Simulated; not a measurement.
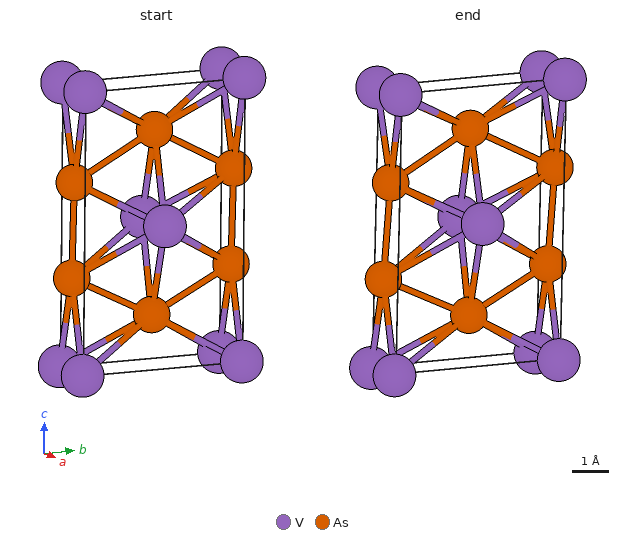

The structure of solid VAs2 (a generated structure, set up in P1) (coarse preliminary run) before (left) and after (right) a relaxation, at one scale.

A ball-and-stick model of the cell of the calculation, seen slightly off an axis.

These are results of DFT PBE, scalar-relativistic, plane waves, PAW, not measurements. (plane-wave cutoff 420 eV; k-point mesh 8 × 6 × 4; occupations gaussian; smearing width 0.2 eV; collinear spin; cell and atoms relaxed; force threshold 0.025 eV/Å; at most 60 steps)

Describe what moved and what it gained.

The run was cut off at its time limit before the relaxation converged, so the last structure is only a point on the way. After 1 geometry step the energy has fallen by 0.267 eV per cell of the calculation. The largest force component goes from 0.55 to 0.38 eV/Å. The pressure goes from 3.33 to −0.51 GPa. The largest moves relative to the cell, 0.088 Å, are those of As atoms. Largest moves by element: As 0.088 Å, V 0.063 Å. The drawn cell changes as follows: a 2.618 → 2.662 Å (+1.7 %), b 4.651 → 4.798 Å (+3.1 %), c 8.096 → 8.033 Å (−0.8 %), α 86.5° → 85.9°, β 88.0° → 85.1°, γ 90.0° → 89.7°; the volume changes by +3.7 %. Some distances before and after: As–V 3.127 → 3.305 Å, As–As 2.608 → 2.762 Å, As–V 2.956 → 2.803 Å, As–As 2.586 → 2.723 Å. The space group stays P1 (No. 1). Cost: 9.2 min on 1 thread of Arm Neoverse V1, with other jobs on the host, peak memory 0.88 GiB.
